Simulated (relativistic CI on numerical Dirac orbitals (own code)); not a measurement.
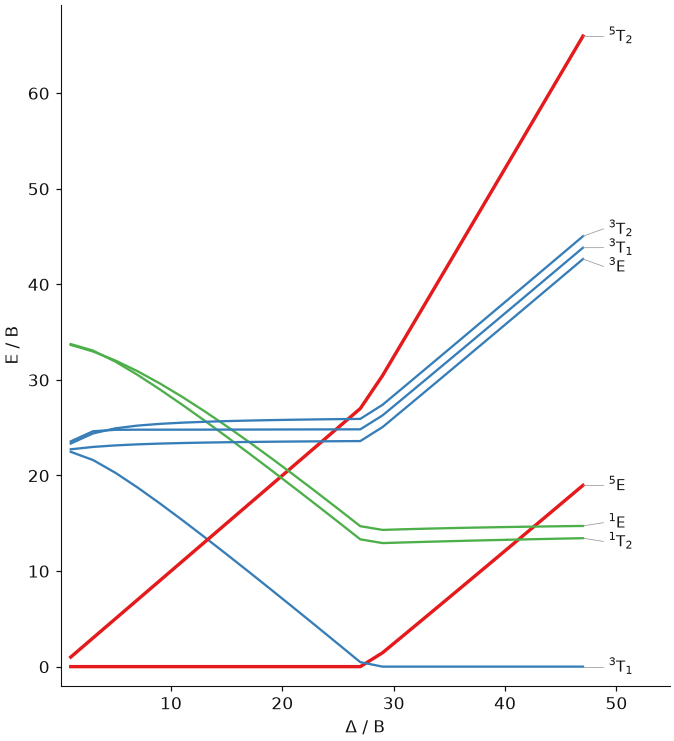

Term energies above the ground term against the cubic field splitting, with B = 500 cm⁻¹, C = 2,320 cm⁻¹. Parametric ligand-field model of a d shell (Racah B and C, crystal field, no spin-orbit coupling), computed by exact diagonalisation. Parity subscripts are left off.

Which d count and geometry does this diagram belong to?

Answer. d⁴ in an octahedral field (d⁶ in a tetrahedral field gives the same diagram). The ground state changes: ⁵E from Δ/B = 1.00, then ³T₁ from Δ/B = 29.0. This is a change of spin, from S = 2.0 to S = 1.0, between Δ/B = 27.0 and Δ/B = 29.0. At Δ/B = 27.0 the lowest spin-allowed transitions from ⁵E go to ⁵T₂ at 13,500 cm⁻¹ (741 nm).
